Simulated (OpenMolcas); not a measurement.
# Excited-state calculation of ZnF2 (part 1 of 2)

ZnF2, SMILES [F][Zn][F], computed with CASPT2/cc-pVDZ (OpenMolcas 26.06).

Some settings of this run were made unusual or wrong on purpose. The geometry comes from this level: GFN1-xTB.

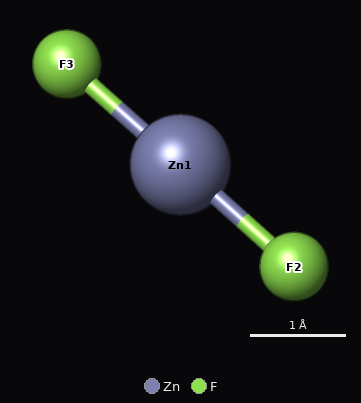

*The input geometry (ball-and-stick view, seen at an oblique angle; atoms are numbered from 1 in the order of the input). Sticks mark near contacts.*

Bond lengths as drawn: F–Zn 1.66 Å.

**The input**
```
&GATEWAY
Coord
3
bohr
Zn    -0.01744217    -0.01001555    -0.00109604
F     -0.02322473    -0.03458199     3.13127619
F      0.04066691     0.04457864    -3.13018015
Basis
cc-pVDZ
Group
NoSym
RICD
&SEWARD
&RASSCF
FileOrb
$CurrDir/step2.RasOrb
Spin
1
Nactel
6 0 0
Inactive
21
Ras2
6
CIRoot
2 2 1
OrbListing
Nothing
OrbAppear
Compact
NRoots=3
&CASPT2
Multistate
all
```

Launch command:
```bash
export MOLCAS_MEM=1860
pymolcas step9.inp > step9.log
```

**What the program printed**
```
--- Start Module: gateway ---

                                              &GATEWAY

                       available to each process: 1.9 GB of memory, 1 thread

++    Symmetry information:
      ---------------------

                    Character Table for C1

                             E
                    a        1  x, y, xy, Rz, z, xz, Ry, yz, Rx, I
--

++    Basis set information:
      ----------------------

      Basis set label: ZN.CC-PVDZ.........

      Electronic valence basis set:
      ------------------
      Associated Effective Charge  30.000000 au
      Associated Actual Charge     30.000000 au
      Nuclear Model: Point charge

      Shell  nPrim  nBasis  Cartesian Spherical Contaminant
         s      20       6        X
         p      16       5        X
         d       8       3                 X
         f       2       1                 X

      Basis set label: F.CC-PVDZ.........

      Electronic valence basis set:
      ------------------
      Associated Effective Charge   9.000000 au
      Associated Actual Charge      9.000000 au
      Nuclear Model: Point charge

      Shell  nPrim  nBasis  Cartesian Spherical Contaminant
         s       9       3        X
         p       4       2        X
         d       1       1                 X
--

++    Molecular structure info:
      -------------------------

                    ************************************************
                    **** Cartesian Coordinates / bohr, angstrom ****
                    ************************************************

     Center  Label                x              y              z                     x              y              z
        1      ZN1             -0.017442      -0.010016      -0.001096             -0.009230      -0.005300      -0.000580
        2      F2              -0.023225      -0.034582       3.131276             -0.012290      -0.018300       1.657000
        3      F3               0.040667       0.044579      -3.130180              0.021520       0.023590      -1.656420

                    ***************************************
                    *    InterNuclear Distances / bohr    *
                    ***************************************

               1 ZN1           2 F2            3 F3
    1 ZN1      0.000000
    2 F2       3.132474        0.000000
    3 F3       3.130100        6.262283        0.000000

                    *******************************************
                    *    InterNuclear Distances / angstrom    *
                    *******************************************

               1 ZN1           2 F2            3 F3
    1 ZN1      0.000000
    2 F2       1.657634        0.000000
    3 F3       1.656377        3.313857        0.000000
--

            Nuclear Potential Energy            185.38766661 au

--- Stop Module: gateway /rc=_RC_ALL_IS_WELL_ ---
--- Module gateway spent 2 seconds ---

--- Start Module: seward ---

                                              &SEWARD

                       available to each process: 1.9 GB of memory, 1 thread

               SEWARD will generate:
                  Multipole Moment integrals up to order  2
                  Kinetic Energy integrals
                  Nuclear Attraction integrals (point charge)
                  One-Electron Hamiltonian integrals
                  Velocity integrals
                  Orbital angular momentum around ( -0.0077  -0.0044  -0.0005 )
                  Velocity quadrupole around ( -0.0077  -0.0044  -0.0005 )
                  RI decomposed two-electron repulsion integrals stored Cholesky style
                   - acCD auxiliary basis
                   - CD Threshold:   1.00E-04

                   Integrals are discarded if absolute value <: 1.00E-14
                   Integral cutoff threshold is set to       <: 1.00E-16

            Nuclear Potential Energy            185.38766661 au

      Basis set specifications :
      Symmetry species         a
      Basis functions           71

--- Stop Module: seward /rc=_RC_ALL_IS_WELL_ ---

--- Start Module: rasscf ---

                                              &RASSCF

                       available to each process: 1.9 GB of memory, 1 thread

      Header of the ONEINT file:
      --------------------------

      OrdInt status: non-squared

      Cartesian coordinates in angstrom:
      -----------------------------------------------------
      No.  Label        X            Y            Z
      -----------------------------------------------------
       1   ZN1       -0.00923000  -0.00530000  -0.00058000
       2   F2        -0.01229000  -0.01830000   1.65700000
       3   F3         0.02152000   0.02359000  -1.65642000
      -----------------------------------------------------
      Nuclear repulsion energy =  185.38766661

++    Wave function specifications:
      -----------------------------

      Number of closed shell electrons          42
      Number of electrons in active shells       6
      Max number of holes in RAS1 space          0
      Max nr of electrons in RAS3 space          0
      Number of inactive orbitals               21
      Number of active orbitals                  6
      Number of secondary orbitals              44
      Spin quantum number                      0.0
      State symmetry                             1
--

++    Orbital specifications:
      -----------------------

      Symmetry species                           1
                                                 a
      Frozen orbitals                            0
      Inactive orbitals                         21
      Active orbitals                            6
      RAS1 orbitals                              0
      RAS2 orbitals                              6
      RAS3 orbitals                              0
      Secondary orbitals                        44
      Deleted orbitals                           0
      Number of basis functions                 71
--

++    CI expansion specifications:
      ----------------------------

      Number of CSFs                           175
      Number of spin combinations              210
      Number of determinants                   400
      Number of root(s) required                 2
      Root chosen for geometry opt.              2
      CI roots used                              1     2
      weights                                0.500 0.500
      highest root included in the CI            2
      max. size of the explicit Hamiltonian    175
--

++    Optimization specifications:
      ----------------------------

      RASSCF algorithm: LK RI/DF
      Maximum number of macro iterations       200
      Maximum number of SX iterations          100
      Threshold for RASSCF energy            1.000E-08
      Threshold for max MO rotation          1.000E-01
      Threshold for max BLB element          1.000E-04
      Level shift parameter                  5.000E-01
      Make Quasi-Newton update
--

      The MO-coefficients are taken from the file:
      step2.RasOrb
      Title: RASSCF average (pseudo-natural) orbitals

      Total molecular charge    0.00

      ************************************************************************************************************************
      *                                            Wave function control section                                             *
      ************************************************************************************************************************

                                         RASSCF iterations: Energy and convergence statistics
                                         ----------------------------------------------------

          iter iter root      energy       change     param      element    value   shift minimum  type update hh:mm:ss
 Nr of preliminary CI iterations:   1
      Total energies have been shifted. Add                -1000.00 au
        1   1    5    0  -976.67490706    0.00E+00  -8.00E-05   24  45 1 -1.47E-05   0.17   0.00    SX    NO    0:00:00
        2   1    4    0  -976.67490706   -1.26E-09   6.18E-05   12  22 1  4.99E-06   0.17   0.00    SX    NO    0:00:00
        3   1    4    0  -976.67490706   -4.14E-10  -4.41E-05   12  22 1  3.32E-06   0.17   0.00    SX    NO    0:00:00
        4   1    4    0  -976.67490706   -1.66E-10   3.20E-05   12  22 1  2.24E-06   0.17   0.00    SX    NO    0:00:00
      Convergence after  4 iterations
        5   1    4    0  -976.67490706   -9.37E-11   3.20E-05   25  33 1  1.65E-06   0.17   0.00    SX    NO    0:00:00

      ************************************************************************************************************************
                                                      Wave function printout:
                       occupation of active orbitals, and spin coupling of open shells (u,d: Spin up or down)
      ************************************************************************************************************************

      Note: transformation to natural orbitals
      has been made, which may change the order of the CSFs.

      printout of CI-coefficients larger than  0.05 for root  1
      energy=   -1976.822045
      conf/sym  111111     Coeff  Weight
             1  222000  -0.98433 0.96891
             5  2u2d00   0.07186 0.00516
             6  2u20d0  -0.05991 0.00359
            10  u2200d  -0.07126 0.00508
            46  022002   0.05843 0.00341
            55  uu20dd   0.05037 0.00254

      printout of CI-coefficients larger than  0.05 for root  2
      energy=   -1976.527769
      conf/sym  111111     Coeff  Weight
             8  u22d00  -0.98565 0.97151
            35  ud2200  -0.09214 0.00849
            44  022u0d   0.08618 0.00743

      Natural orbitals and occupation numbers for root  1
      sym 1:   1.983196   1.978461   1.999923   0.000205   0.021541   0.016674

      Natural orbitals and occupation numbers for root  2
      sym 1:   0.998389   1.988704   1.996590   1.001270   0.010320   0.004727

      ************************************************************************************************************************
      *                                                    Final results                                                     *
      ************************************************************************************************************************

++    Final optimization conditions:
      ------------------------------

      Average CI energy                           -1976.67490706
      RASSCF energy for state  2                  -1976.52776890
      Super-CI energy                                -0.00000000
      RASSCF energy change                           -0.00000000
      Max change in MO coefficients               3.199E-05
      Max non-diagonal density matrix element     3.200E-05
      Maximum BLB matrix element                  1.649E-06
      (orbital pair  25,  33 in symmetry   1)
      Norm of electronic gradient            1.513E-01
--

      Final state energy(ies):
      ------------------------

::    RASSCF root number  1 Total energy:  -1976.82204522
::    RASSCF root number  2 Total energy:  -1976.52776890
      Von Neumann Entropy (Root   1) =  0.15692

      Mulliken population analysis for root number:  1
      -----------------------------------------------

++    Molecular charges:
      ------------------

      Mulliken charges per centre
      ---------------------------

                ZN1     F2      F3
      Total   28.8292  9.5898  9.5810

      N-E      1.1708 -0.5898 -0.5810

      Total electronic charge=   48.000000

      Total            charge=   -0.000000
--

      Expectation values of various properties for root number:  1
      -----------------------------------------------------------

++    Molecular properties:
      ---------------------

      Charge (e):
                      =   -0.0000
      Dipole Moment (debye):
      Origin of the operator (angstrom)=   -0.0041   -0.0023   -0.0003
                   X= -8.8856E-02               Y= -5.1070E-02               Z=  2.5659E-02           Total=  1.0565E-01
      Quadrupole Moment (debye*angstrom):
      Origin of the operator (angstrom)=   -0.0041   -0.0023   -0.0003
                  XX= -1.9544E+01              XY=  7.9373E-02              XZ=  1.6942E-01              YY= -1.9800E+01
                  YZ=  2.0285E-01              ZZ= -3.5362E+01
      In traceless form (debye*angstrom)
                  XX=  8.0368E+00              XY=  1.1906E-01              XZ=  2.5414E-01              YY=  7.6536E+00
                  YZ=  3.0428E-01              ZZ= -1.5690E+01
--

      Von Neumann Entropy (Root   2) =  1.07049

      Mulliken population analysis for root number:  2
      -----------------------------------------------

++    Molecular charges:
      ------------------

      Mulliken charges per centre
      ---------------------------

                ZN1     F2      F3
      Total   29.5572  8.8540  9.5888

      N-E      0.4428  0.1460 -0.5888

      Total electronic charge=   48.000000

      Total            charge=   -0.000000
--

      Expectation values of various properties for root number:  2
      -----------------------------------------------------------

++    Molecular properties:
      ---------------------
```

The OpenMolcas run behind this (3 atoms in its input) needed 7.8 s of wall time on one thread of Arm Neoverse V1. The host was shared, so the time is rough.
